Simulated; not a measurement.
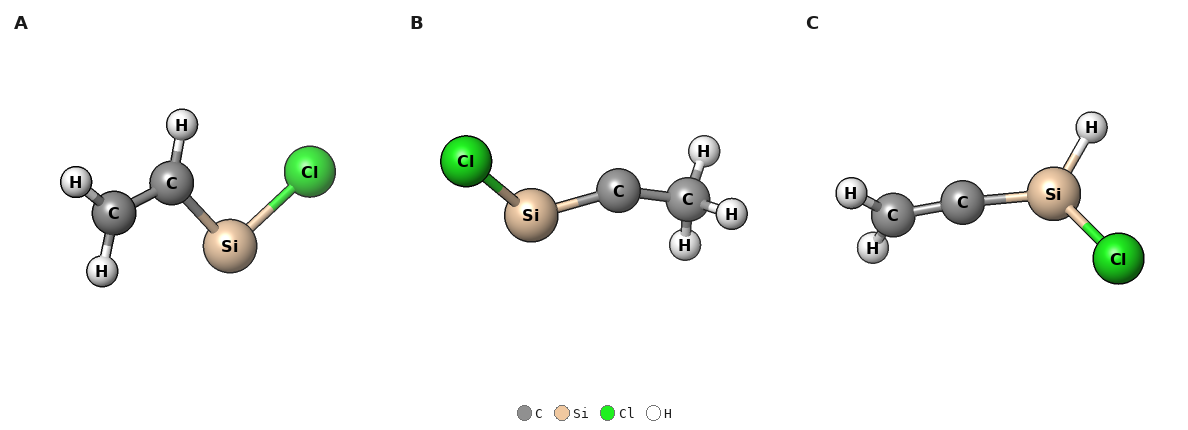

3 stationary structures of one formula. Geometries: PBE-D4/def2-SVP. Electronic energies: PBE-D4/def2-SVP, without zero-point energy. No frequency run is at hand to confirm each as a minimum. Each is one conformer, not always the lowest.

### Which structure is the most stable?

A is lowest; C lies 20.6 kcal/mol above it, B lies 44.4 kcal/mol above it (Cs).

Cost: 3 timed runs behind this (inputs of 7 atoms) took 10 to 15 s of wall time each, on 2 threads of Arm Neoverse V2. The hosts were shared with other jobs. The program was a development build.
